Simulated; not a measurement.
# WC2: one candidate structure

Aim: relax WC2 from this start, cadmium chloride type (R-3m, No. 166), and see where it ends.

Method: DFT PBE, scalar-relativistic, plane waves, PAW.

1 further run of the same task is left out (it didn't finish).

**1. The system as given**

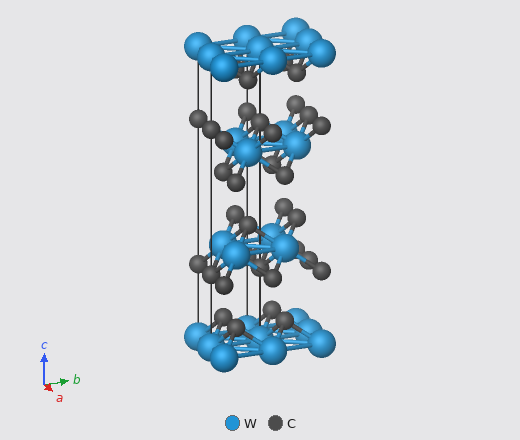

Start, viewed slightly off an axis; tungsten blue, carbon dark grey. 2×2×1 cells are drawn. Atoms on the faces are drawn again on the opposite ones. The cell drawn here is the conventional one.

As a file:

```cif
data_structure
_symmetry_space_group_name_H-M 'R-3m:H'
_symmetry_Int_Tables_number 166
_cell_length_a 2.9100
_cell_length_b 2.9100
_cell_length_c 13.1835
_cell_angle_alpha 90.000
_cell_angle_beta 90.000
_cell_angle_gamma 120.000
_cell_volume 96.68
loop_
_atom_site_label
_atom_site_type_symbol
_atom_site_symmetry_multiplicity
_atom_site_Wyckoff_symbol
_atom_site_fract_x
_atom_site_fract_y
_atom_site_fract_z
_atom_site_occupancy
W1 W 3 a 0.00000 0.00000 0.00000 1
C1 C 6 c 0.66667 0.33333 0.08333 1
```

**2. A first look at the start**

File input.yaml:

```yaml
crystal:
  lattice:
    - [1.4550091805, 0.840049942, 4.3944999351]
    - [-1.4550091805, 0.840049942, 4.3944999351]
    - [0.0, -1.680099884, 4.3944999351]
  atoms:
    - { symbol: W, position: [0.0, 0.0, 0.0] }
    - { symbol: C, position: [0.75, 0.75, 0.75] }
    - { symbol: C, position: [0.25, 0.25, 0.25] }
basis:
  ecutwfc: 420
kpoints:
  mp_grid: { grid: [9, 9, 9] }
hamiltonian:
  xc: pbe
scf:
  occupations: { method: gaussian, width: 0.1 }
  lower_state_search: "off"
output:
  forces: true
  stress: true
  eigenvalues: true
```

Run with:

```console
$ dft run input.yaml --threads 1 --pin off --max-ram 2560MiB --backend cpu --events-out ev --progress --plain --runs-dir out
```

Output, cut to the lines that bear on the results:

```text
Warning: RAYON_NUM_THREADS=1 ignored (pool sized by the plan → 1); use --threads N
[...]
Pseudopotentials: kind: paw
Pseudopotential: W, paw, valence charge 14, recommended cutoff 420 eV (normal), W.paw
Pseudopotential: C, paw, valence charge 4, recommended cutoff 420 eV (normal), C.paw
Functional definition: PBE
[...]
Crystal: 3 atoms, lattice volume = 32.228 Å³
Basis set: ecut = 420 eV, 639 PW (Γ), FFT grids on a1−a3, a2−a3, a3, exchange–correlation on 40×40×64 points (8 copies of the dense FFT grid, shifted against one another)
Bands: 15, of which v1, the nominal top of the filled ones, is band 11 counted from 1 (10 counted from 0)
Symmetry: 12 space group operations
[...]
SCF converged after 7 iterations
Free energy (F): -10880.965530 eV
[...]
E sigma→0 (E₀):  -10880.961870 eV
Entropy (-TS):   -0.007320 eV (-2.440 meV/atom)
Fermi energy:    14.295295 eV
[...]
--- Forces (eV/Å), atoms counted from 1 ---
  atom   1  W      0.00000000     0.00000000     0.00000000
  atom   2  C      0.00000000     0.00000000     2.26819900
  atom   3  C      0.00000000    -0.00000000    -2.26819900
[...]
--- Stress (GPa, compression-positive) ---
       53.435133       0.000000       0.000000
        0.000000      53.435133      -0.000000
        0.000000      -0.000000      25.781307
  P = ⅓ Tr σ = 44.2172 GPa (442.172 kbar)
--- Band table (eV; the first three rows and the last of 85) ---
  k-point 0: bands = ["-59.4040", "-23.7919", "-23.5392", "-23.5392", "-0.0035", "6.0278", "7.2617", "9.4094", "9.4094", "15.1987", "15.1987", "16.2954", "16.2954", "16.4392", "18.5081"]
[...]
```

Wall time 5.2 s (1 thread of an x86-64 CPU, shared host); peak memory 0.35 GiB.

From the probe: pressure 44.2 GPa, largest force 2.27 eV/Å, gap on this mesh none (metal). With stress or forces this large, a rough relaxation on a coarse mesh goes ahead of the careful one.

**3. Rough relaxation on the coarse mesh**

Edit input.yaml of step 2 so:

```diff
@@ -22 +22,6 @@
   eigenvalues: true
+relax:
+  adjacent_minimum: "off"
+  f_tol: 0.04
+  max_steps: 70
+  cell: { stress_tol: 0.4 }
```

Run with:

```console
$ dft run input.yaml --threads 1 --pin off --max-ram 2560MiB --backend cpu --events-out ev --progress --plain --runs-dir out
```

Output:

```text
Warning: RAYON_NUM_THREADS=1 ignored (pool sized by the plan → 1); use --threads N
basis.fft_grid_basis auto: the FFT boxes are laid along the combinations [[1, 0, -1], [0, 1, -1], [0, 0, 1]] of the cell's own vectors, 2.910, 2.910 and 4.705 Å long. The dense box has 20×20×32 points. Along the cell's own vectors, as sized, it would have 32×32×32, 2.56 times as many. Of the 12 symmetry operations that the crystal satisfies within crystal.symmetry.tolerance (time reversal apart; of a slab, those that keep its plane) the dense box along the cell's own vectors carries 12, and the one as laid loses 8 of those. basis.fft_grid_basis: typed keeps the cell's own vectors: state it where this run's energies or levels are differenced outside the engine with another run's, or held beside a run that keeps those vectors.
Engine: dft, x86_64-unknown-linux-gnu
[... 4 set-up lines as earlier in the session ...]
  parameter kappa = 0.804
  parameter beta = 0.06672455060314922
  exchange = pbe_x(kappa = kappa, mu = beta*pi^2/3)
  correlation = pbe_c(beta = beta)
Crystal: 3 atoms, lattice volume = 32.228 Å³
Basis set: ecut = 420 eV, 639 PW (Γ), FFT grids on a1−a3, a2−a3, a3, exchange–correlation on 40×40×64 points (8 copies of the dense FFT grid, shifted against one another)
Bands: 15, of which v1, the nominal top of the filled ones, is band 11 counted from 1 (10 counted from 0)
[... 1 set-up line as earlier in the session ...]
Space group: R-3m (ITA 166), of the structure as read, at distance tolerance 3.2e-5 Å
k-points: 85 of 729
Non-local potential: W, projectors of the file, l = 0: 3, l = 1: 2, l = 2: 2, l = 3: 1
Non-local potential: C, projectors of the file, l = 0: 2, l = 1: 2, l = 2: 1
PAW form: soft (Blöchl's): semilocal exchange-correlation on the pseudo side does not see the compensation charge
PAW one-centre angular grid: W, 590 points (default); XC on 64 Gauss nodes
PAW one-centre angular grid: C, 110 points (default); XC on 64 Gauss nodes
Initial density: superposition of atomic densities (neutral atoms: chi_scale 0, normalization atom), corrected by the library's trained network
Initial wavefunctions: pseudopotential atomic-orbital guess
Functional: x = pbe(κ = 0.804, μ = 0.2195149727645171), c = pbe(β = 0.06672455060314922)
SCF iter   1: F=—  HF=-10880.971439 eV  |F-HF|=—  |Δ(HF+E_count)|=         —  Δρ=1.11e-2  dr2=5.31e-2  ethr=1.77e-3  ⟨swp⟩=5.9  Hψ=7197  notcnv=0
preconditioner: auto → none  [metal: Δε(μ)=0.022 eV  Ē_g=8.501 eV  σ=0.100 eV  W_gap=0.12  n_scr=8 (ndim 8)  ℏωp=24.5 eV  f_vac=0.006  D(μ)=1.42/eV (n_scr^D=14)  sad-step TF]
SCF iter   2: F=—  HF=-10880.969414 eV  |F-HF|=—  |Δ(HF+E_count)|=   2.02e-3  Δρ=7.48e-3  dr2=2.83e-2  ethr=2.41e-4  ⟨swp⟩=1.0  Hψ=1955  notcnv=0
SCF iter   3: F=—  HF=-10880.965689 eV  |F-HF|=—  |Δ(HF+E_count)|=   3.72e-3  Δρ=1.50e-3  dr2=7.04e-4  ethr=1.28e-4  ⟨swp⟩=2.2  Hψ=1676  notcnv=0
SCF iter   4: F=—  HF=-10880.965562 eV  |F-HF|=—  |Δ(HF+E_count)|=   1.27e-4  Δρ=4.54e-4  dr2=1.42e-4  ethr=3.20e-6  ⟨swp⟩=2.0  Hψ=1817  notcnv=0
SCF iter   5: F=—  HF=-10880.965543 eV  |F-HF|=—  |Δ(HF+E_count)|=   1.84e-5  Δρ=1.83e-4  dr2=2.52e-5  ethr=6.44e-7  ⟨swp⟩=1.3  Hψ=1412  notcnv=0
SCF iter   6: F=—  HF=-10880.965530 eV  |F-HF|=—  |Δ(HF+E_count)|=   1.30e-5  Δρ=4.37e-5  dr2=1.45e-6  ethr=1.15e-7  ⟨swp⟩=2.2  Hψ=1646  notcnv=0
SCF iter   7: F=-10880.965530 eV  HF=-10880.965530 eV  |F-HF|=6.71e-9  |Δ(HF+E_count)|=   2.19e-7  Δρ=4.99e-6  dr2=1.09e-8  ethr=4.55e-10  ⟨swp⟩=4.8  Hψ=6192  notcnv=0
SCF 1 converged in 7 iterations: F = -10880.965530 eV  dr2 = 1.09e-8
relax step   1: F+E_penalty+E_count = -10880.96553019 eV  Δ(F+E_penalty+E_count) = +0.000e0 eV  max|allowed force component| = 2.268e0 eV/Å  Δτ_max = 0.0000 Å  P = +44.217 GPa  Ω = 32.228 Å³  (7 SCF iters, dr2 threshold 1.00e-7 eV, accepted)
Crystal: 3 atoms, lattice volume = 35.598 Å³
Basis set: ecut = 420 eV, 675 PW (Γ), FFT grids on a1−a3, a2−a3, a3, exchange–correlation on 40×40×64 points (8 copies of the dense FFT grid, shifted against one another)
Initial density: handed on by an earlier stage of this run
Initial wavefunctions: those handed on with the density
iter 1 solved again at ethr=5.69e-4 eV; its pass at ethr=3.10e-3 eV (dr2=1.25e-1 eV) is discarded
SCF iter   1: F=—  HF=-10881.619617 eV  |F-HF|=—  |Δ(HF+E_count)|=         —  Δρ=1.53e-2  dr2=1.25e-1  ethr=5.69e-4  ⟨swp⟩=1.0  Hψ=10093  notcnv=0
preconditioner: auto → LDOS  [metal: Δε(μ)=0.033 eV  Ē_g=7.789 eV  σ=0.100 eV  W_gap=0.18  n_scr=8 (ndim 8)  ℏωp=23.3 eV  f_vac=0.012  D(μ)=1.62/eV (n_scr^D=16)  β→1.0]
SCF iter   2: F=—  HF=-10881.587649 eV  |F-HF|=—  |Δ(HF+E_count)|=   3.20e-2  Δρ=1.04e-2  dr2=3.80e-2  ethr=5.69e-4  ⟨swp⟩=2.0  Hψ=2210  notcnv=0
preconditioner: auto → none  [metal: Δε(μ)=0.010 eV  Ē_g=7.802 eV  σ=0.100 eV  W_gap=0.06  n_scr=8 (ndim 8)  ℏωp=23.3 eV  f_vac=0.006  D(μ)=1.64/eV (n_scr^D=16)  β→0.5]
SCF iter   3: F=—  HF=-10881.581616 eV  |F-HF|=—  |Δ(HF+E_count)|=   6.03e-3  Δρ=3.15e-3  dr2=6.07e-3  ethr=1.73e-4  ⟨swp⟩=2.0  Hψ=1925  notcnv=0
SCF iter   4: F=—  HF=-10881.580877 eV  |F-HF|=—  |Δ(HF+E_count)|=   7.39e-4  Δρ=1.11e-3  dr2=3.89e-4  ethr=2.76e-5  ⟨swp⟩=1.9  Hψ=1509  notcnv=0
SCF iter   5: F=—  HF=-10881.580961 eV  |F-HF|=—  |Δ(HF+E_count)|=   8.41e-5  Δρ=1.58e-4  dr2=4.93e-6  ethr=1.77e-6  ⟨swp⟩=2.5  Hψ=1813  notcnv=0
SCF iter   6: F=—  HF=-10881.580955 eV  |F-HF|=—  |Δ(HF+E_count)|=   5.64e-6  Δρ=2.46e-5  dr2=6.94e-8  ethr=1.36e-9  ⟨swp⟩=5.2  Hψ=6925  notcnv=0
SCF iter   7: F=-10881.580955 eV  HF=-10881.580955 eV  |F-HF|=2.16e-10  |Δ(HF+E_count)|=   8.73e-8  Δρ=2.02e-6  dr2=8.80e-10  ethr=3.16e-10  ⟨swp⟩=2.2  Hψ=4399  notcnv=0
SCF 2 converged in 7 iterations: F = -10881.580955 eV  dr2 = 8.80e-10
relax step   2: F+E_penalty+E_count = -10881.58095536 eV  Δ(F+E_penalty+E_count) = -6.154e-1 eV  max|allowed force component| = 2.351e-1 eV/Å  Δτ_max = 0.0065 Å  P = +6.639 GPa  Ω = 35.598 Å³  energy of the carried Pulay correction = -7.204e-3 eV  (7 SCF iters, dr2 threshold 3.00e-7 eV, accepted)
Crystal: 3 atoms, lattice volume = 36.276 Å³
Basis set: ecut = 420 eV, 711 PW (Γ), FFT grids on a1−a3, a2−a3, a3, exchange–correlation on 40×40×64 points (8 copies of the dense FFT grid, shifted against one another)
iter 1 solved again at ethr=1.58e-5 eV; its pass at ethr=3.10e-3 eV (dr2=3.49e-3 eV) is discarded
SCF iter   1: F=—  HF=-10881.607628 eV  |F-HF|=—  |Δ(HF+E_count)|=         —  Δρ=2.39e-3  dr2=3.18e-3  ethr=1.58e-5  ⟨swp⟩=1.1  Hψ=9605  notcnv=0
preconditioner: auto → none  [metal: Δε(μ)=0.026 eV  Ē_g=7.657 eV  σ=0.100 eV  W_gap=0.15  n_scr=8 (ndim 8)  ℏωp=23.1 eV  f_vac=0.007  D(μ)=1.75/eV (n_scr^D=16)]
SCF iter   2: F=—  HF=-10881.606952 eV  |F-HF|=—  |Δ(HF+E_count)|=   6.76e-4  Δρ=9.23e-4  dr2=1.47e-4  ethr=1.45e-5  ⟨swp⟩=2.0  Hψ=1695  notcnv=0
SCF iter   3: F=—  HF=-10881.606949 eV  |F-HF|=—  |Δ(HF+E_count)|=   2.96e-6  Δρ=4.39e-4  dr2=2.43e-5  ethr=6.66e-7  ⟨swp⟩=2.2  Hψ=1817  notcnv=0
SCF iter   4: F=—  HF=-10881.606960 eV  |F-HF|=—  |Δ(HF+E_count)|=   1.04e-5  Δρ=1.88e-4  dr2=5.48e-6  ethr=1.11e-7  ⟨swp⟩=1.3  Hψ=1427  notcnv=0
iter 5 did not close the SCF: its close was put off for the readings that it lacked (scf_convergence_deferred on its scf_iter line)
SCF iter   5: F=-10881.606962 eV  HF=-10881.606961 eV  |F-HF|=6.35e-8  |Δ(HF+E_count)|=   1.68e-6  Δρ=4.16e-5  dr2=2.63e-7  ethr=2.49e-8  ⟨swp⟩=2.1  Hψ=1945  notcnv=0
SCF iter   6: F=-10881.606962 eV  HF=-10881.606962 eV  |F-HF|=1.56e-9  |Δ(HF+E_count)|=   1.04e-7  Δρ=4.42e-6  dr2=3.61e-9  ethr=1.19e-9  ⟨swp⟩=2.9  Hψ=4992  notcnv=0
SCF 3 converged in 6 iterations: F = -10881.606962 eV  dr2 = 3.61e-9
relax step   3: F+E_penalty+E_count = -10881.60696157 eV  Δ(F+E_penalty+E_count) = -2.601e-2 eV  max|allowed force component| = 4.405e-2 eV/Å  Δτ_max = 0.0053 Å  P = +1.281 GPa  Ω = 36.276 Å³  energy of the carried Pulay correction = -8.566e-3 eV  (6 SCF iters, dr2 threshold 3.00e-7 eV, accepted)
[... from here on, the SCF cycles and remarks between the steps are left out ...]
relax step   4: F+E_penalty+E_count = -10881.60757771 eV  Δ(F+E_penalty+E_count) = -6.161e-4 eV  max|allowed force component| = 1.554e-2 eV/Å  Δτ_max = 0.0036 Å  P = +0.087 GPa  Ω = 36.515 Å³  energy of the carried Pulay correction = -9.041e-3 eV  (6 SCF iters, dr2 threshold 3.00e-7 eV, accepted)
relax step   5: F+E_penalty+E_count = -10881.60760799 eV  Δ(F+E_penalty+E_count) = -3.028e-5 eV  max|allowed force component| = 4.461e-2 eV/Å  Δτ_max = 0.0067 Å  P = -0.149 GPa  Ω = 36.737 Å³  energy of the carried Pulay correction = -9.479e-3 eV  (6 SCF iters, accepted)
relax step   6: F+E_penalty+E_count = -10881.60819693 eV  Δ(F+E_penalty+E_count) = -5.889e-4 eV  max|allowed force component| = 6.831e-2 eV/Å  Δτ_max = 0.0110 Å  P = -0.282 GPa  Ω = 37.073 Å³  energy of the carried Pulay correction = -1.014e-2 eV  (6 SCF iters, dr2 threshold 1.24e-7 eV, accepted)
relax step   7: F+E_penalty+E_count = -10881.60926735 eV  Δ(F+E_penalty+E_count) = -1.070e-3 eV  max|allowed force component| = 7.629e-2 eV/Å  Δτ_max = 0.0152 Å  P = -0.411 GPa  Ω = 37.530 Å³  energy of the carried Pulay correction = -1.102e-2 eV  (5 SCF iters, dr2 threshold 3.00e-7 eV, accepted)
relax step   8: F+E_penalty+E_count = -10881.60479474 eV  Δ(F+E_penalty+E_count) = +4.473e-3 eV  max|allowed force component| = 1.189e-1 eV/Å  Δτ_max = 0.0760 Å  P = +0.626 GPa  Ω = 39.651 Å³  energy of the carried Pulay correction = -1.498e-2 eV  (6 SCF iters, dr2 threshold 3.00e-7 eV, rejected (line search))
relax step   9: F+E_penalty+E_count = -10881.61007515 eV  Δ(F+E_penalty+E_count) = -8.078e-4 eV  max|allowed force component| = 1.999e-2 eV/Å  Δτ_max = 0.0327 Å  P = -0.149 GPa  Ω = 38.454 Å³  energy of the carried Pulay correction = -1.277e-2 eV  (7 SCF iters, accepted)
relax step  10: F+E_penalty+E_count = -10881.63737859 eV  Δ(F+E_penalty+E_count) = -2.730e-2 eV  max|allowed force component| = 2.004e-2 eV/Å  Δτ_max = 0.0000 Å  P = +0.611 GPa  Ω = 38.454 Å³  stress off target by 7.26e-1 GPa  SCF on the basis re-selected at this cell (its energy is not comparable with the rows above)  (5 SCF iters)
relax step  11: F+E_penalty+E_count = -10881.63805224 eV  Δ(F+E_penalty+E_count) = -6.736e-4 eV  max|allowed force component| = 5.115e-2 eV/Å  Δτ_max = 0.0258 Å  P = -0.216 GPa  Ω = 39.421 Å³  energy of the carried Pulay correction = -1.818e-3 eV  (5 SCF iters, dr2 threshold 3.00e-7 eV, accepted)
relax step  12: F+E_penalty+E_count = -10881.63746594 eV  Δ(F+E_penalty+E_count) = +5.863e-4 eV  max|allowed force component| = 1.451e-2 eV/Å  Δτ_max = 0.0208 Å  P = +0.199 GPa  Ω = 40.015 Å³  energy of the carried Pulay correction = -3.046e-3 eV  (5 SCF iters, dr2 threshold 1.64e-7 eV, accepted)
iter 1 solved again at ethr=6.19e-8 eV; its pass at ethr=3.10e-3 eV (dr2=1.36e-5 eV) is discarded
SCF iter   1: F=—  HF=-10881.640610 eV  |F-HF|=—  |Δ(HF+E_count)|=         —  Δρ=2.18e-4  dr2=3.40e-6  ethr=6.19e-8  ⟨swp⟩=3.4  Hψ=10632  notcnv=0
preconditioner: auto → LDOS  [metal: Δε(μ)=0.026 eV  Ē_g=7.511 eV  σ=0.100 eV  W_gap=0.14  n_scr=8 (ndim 8)  ℏωp=22.0 eV  f_vac=0.024  D(μ)=1.69/eV (n_scr^D=16)  β→1.0]
SCF iter   2: F=—  HF=-10881.640673 eV  |F-HF|=—  |Δ(HF+E_count)|=   6.28e-5  Δρ=3.37e-5  dr2=5.05e-7  ethr=1.55e-8  ⟨swp⟩=2.0  Hψ=1885  notcnv=0
SCF iter   3: F=—  HF=-10881.640672 eV  |F-HF|=—  |Δ(HF+E_count)|=   1.51e-6  Δρ=7.51e-6  dr2=3.13e-8  ethr=2.29e-9  ⟨swp⟩=2.0  Hψ=1801  notcnv=0
SCF iter   4: F=-10881.640672 eV  HF=-10881.640672 eV  |F-HF|=1.31e-10  |Δ(HF+E_count)|=   5.76e-9  Δρ=1.08e-6  dr2=4.84e-10  ethr=8.73e-12  ⟨swp⟩=4.4  Hψ=5950  notcnv=0
SCF 13 converged in 4 iterations: F = -10881.640672 eV  dr2 = 4.84e-10
relax step  13: F+E_penalty+E_count = -10881.64067156 eV  Δ(F+E_penalty+E_count) = -3.206e-3 eV  max|allowed force component| = 1.483e-2 eV/Å  Δτ_max = 0.0000 Å  P = +0.214 GPa  Ω = 40.015 Å³  stress off target by 2.36e-1 GPa  SCF on the basis re-selected at this cell (its energy is not comparable with the rows above)  (4 SCF iters)
basis re-selected at this cell: Δ(F+E_penalty+E_count) = -3.206e-3 eV, ΔP = +0.015 GPa vs the last step (what re-selecting the basis moved, of the pressure what is left beyond the Pulay correction that the steps carried, after the strain that the cell walked since its last selection, with what the two solves' SCF thresholds leave and, on support functions, any second-order correction that the steps lacked; it is no measure of the basis error at this ecutwfc). This SCF's stress stands 2.36e-1 GPa from its target on what of the cell is left free (relax.cell.stress_tol is 4.00e-1 GPa) and its largest allowed force component is 1.48e-2 eV/Å (relax.f_tol is 4.00e-2 eV/Å): within both
SCF converged after 4 iterations
Free energy (F): -10881.640672 eV
Harris-Foulkes:  -10881.640672 eV  (|F-HF|=1.31e-10)
Internal energy: -10881.632222 eV  (E = F + TS)
E sigma→0 (E₀):  -10881.636447 eV
Entropy (-TS):   -0.008450 eV (-2.817 meV/atom)
Fermi energy:    10.480454 eV
--- Per-component energies (eV) ---
  E_band       = -216.539495
  E_kinetic    = 615.785195
  E_local      = -1517.961839  (includes V_loc(G=0)·N_el)
  E_nonlocal   = 55.100793
  E_hartree    = 559.384565
  E_xc         = -359.436445
  E_vxc        = -352.887683  (∫ρ·V_xc dr)
  E_paw        = -8758.634530  (= ΣΔE_a)
  E_vpaw       = -135.345868  (= ΣTr[D̂ρ^β])
  E_aug_tail   = -0.000048  (compensation charges beyond the density's cutoff)
  E_ewald      = -1475.869913
  E_smearing   = -0.008450  (= −TS)
  E_closure    = -0.000000  (closes the sum)
  Σ components = -10881.640672   (vs F -10881.640672, Δ=0.00e0)
--- Forces (eV/Å), atoms counted from 1 ---
  atom   1  W      0.00000000     0.00000000     0.00000000
  atom   2  C      0.00000000    -0.00000000     0.01482934
  atom   3  C     -0.00000000     0.00000000    -0.01482934
  max |Σ_I F_I| component: 1.97e-31 eV/Å
--- Stress (GPa, compression-positive) ---
        0.202514       0.000000      -0.000000
        0.000000       0.202514      -0.000000
       -0.000000       0.000000       0.235913
  P = ⅓ Tr σ = 0.2136 GPa (2.136 kbar)
--- Band table (eV; the first three rows and the last of 85) ---
  k-point 0: bands = ["-63.5300", "-27.7247", "-27.7036", "-27.7036", "-2.6975", "2.3668", "5.1680", "5.9142", "5.9142", "11.2366", "11.2366", "12.1867", "12.2298", "12.2298", "14.5874"]
  k-point 1: bands = ["-63.5273", "-27.7573", "-27.7168", "-27.7159", "-2.3948", "2.0001", "5.3992", "6.1187", "6.1280", "10.1974", "10.4927", "12.2331", "12.8640", "13.0545", "14.6923"]
  k-point 2: bands = ["-63.5205", "-27.8911", "-27.7469", "-27.6966", "-1.5883", "1.3189", "5.7782", "6.6378", "6.6971", "8.8039", "9.8017", "11.9438", "13.2457", "13.8777", "14.9203"]
  k-point 84: bands = ["-63.5273", "-27.7573", "-27.7181", "-27.7159", "-2.1147", "1.1632", "5.7364", "6.1758", "7.3806", "10.1389", "10.4572", "10.5504", "12.3681", "12.9074", "15.1342"]
--- Relaxed structure (11 steps of the walk, 10 accepted, 2 SCFs on fresh bases) ---
  F+E_penalty+E_count = -10881.64067156 eV   max|allowed force component| = 1.483e-2 eV/Å   (the final SCF, on the basis selected at the relaxed cell)
  cell:  # Å, volume = 40.0148 Å³
    - [1.5653497000364829, 0.9037550706919637, 4.7141911044597125]
    - [-1.5653497000364829, 0.9037550706919637, 4.7141911044597125]
    - [1.0744105319843514e-33, -1.8075101413839263, 4.7141911044597125]
  atoms:
    - { symbol: W, position: [2.3027012005863445e-19, 2.3027012005863493e-19, 2.302701200586344e-19] }
    - { symbol: C, position: [0.7413005469711593, 0.7413005469711593, 0.7413005469711594] }
    - { symbol: C, position: [0.2586994530288406, 0.2586994530288406, 0.25869945302884056] }
```

Run time: 76 s. Hardware: 1 thread of an x86-64 CPU, shared host; peak memory 0.38 GiB.

The steps of the relaxation:

```csv
step,energy from step 1 (eV/cell),largest force component (eV/Å),pressure (GPa),volume (Å³)
1,0.0000,2.2682,44.22,32.23
2,-0.6154,0.2351,6.64,35.60
3,-0.6414,0.0440,1.28,36.28
4,-0.6420,0.0155,0.09,36.51
5,-0.6421,0.0446,-0.15,36.74
6,-0.6427,0.0683,-0.28,37.07
7,-0.6437,0.0763,-0.41,37.53
8,-0.6393,0.1189,0.63,39.65
9,-0.6445,0.0200,-0.15,38.45
10,-0.6718,0.0200,0.61,38.45
11,-0.6725,0.0512,-0.22,39.42
12,-0.6719,0.0145,0.20,40.01
13,-0.6751,0.0148,0.21,40.01
```

Step 1 is the start. Steps 10, 13 each repeat the geometry before them on a plane-wave basis chosen anew, so the energy can jump there without any move. Step 8 was tried and not accepted.

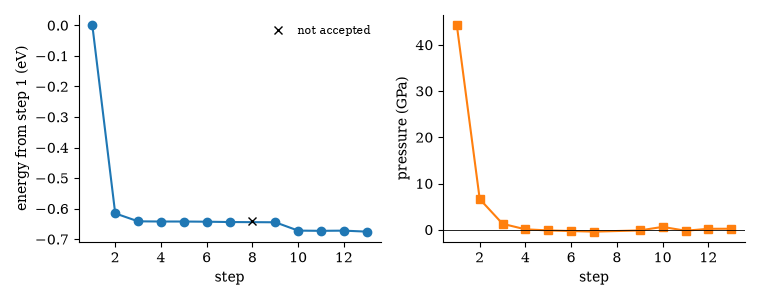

Energy and pressure along the relaxation.

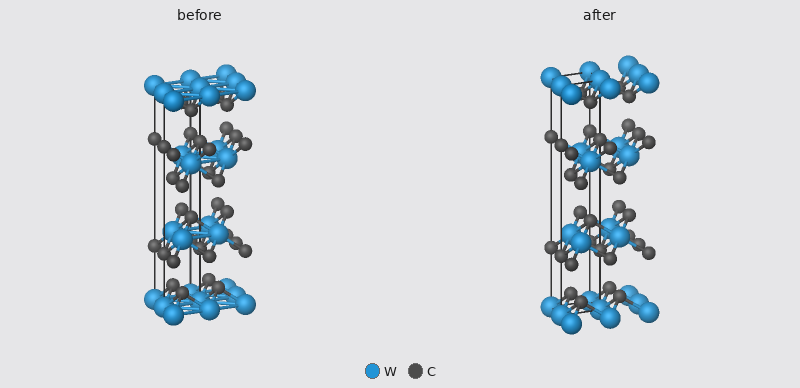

Before and after, at one scale.

Lengths and angles in the start's conventional setting:

|  | before | after | change |
| --- | --- | --- | --- |
| a (Å) | 2.910 | 3.131 | +7.6 % |
| b (Å) | 2.910 | 3.131 | +7.6 % |
| c (Å) | 13.183 | 14.143 | +7.3 % |
| volume (Å³/atom) | 10.74 | 13.34 | +24.2 % |
| shortest distance (Å) | 2.007 | 2.093 | +4.3 % |
| space group (0.01 Å) | R-3m | R-3m | same |

The end holds layers, chains or molecules that no bond joins, and this functional has no dispersion term, so the space between them comes out too large.

The run keeps the 12 symmetry operations of the start, so it could not have lowered the symmetry.

[end of part 1 of 3]
